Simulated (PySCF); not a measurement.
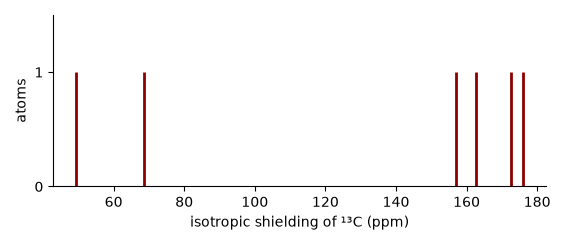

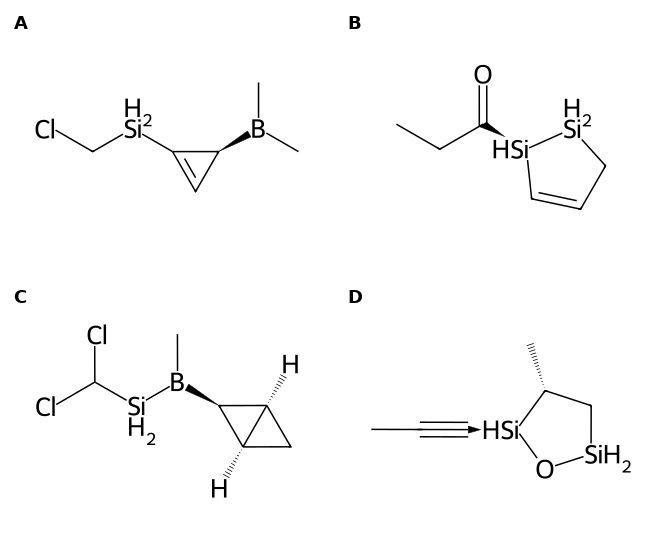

The sticks are computed shieldings of one of the molecules, for one fixed geometry (GFN2-xTB) with near-equal lines merged to their mean. Low shielding means a high chemical shift. Method: GIAO PBE0/pcSseg-1 NMR shielding, non-relativistic, gas phase (PySCF 2.14.0).

Question: Which molecule gives this pattern?

Answer: A, `CB(C)[C@H]1C=C1[SiH2]CCl`. Its 6 C atoms give lines at 49.2, 68.5, 156.9, 162.6, 172.6, 176.1 ppm.

The geometry is semi-empirical. Around B, Si such bond lengths and angles can be off by a tenth of an ångström or more and by several degrees, and values that hang on the shape move with them.

Timing: 4 timed runs behind this (PBE0/pcSseg-1 NMR shielding; inputs of 21 atoms) took 93 s to 1.9 min of wall time each, on one thread of Arm Neoverse N1. The hosts were shared with other jobs, which can slow a run.
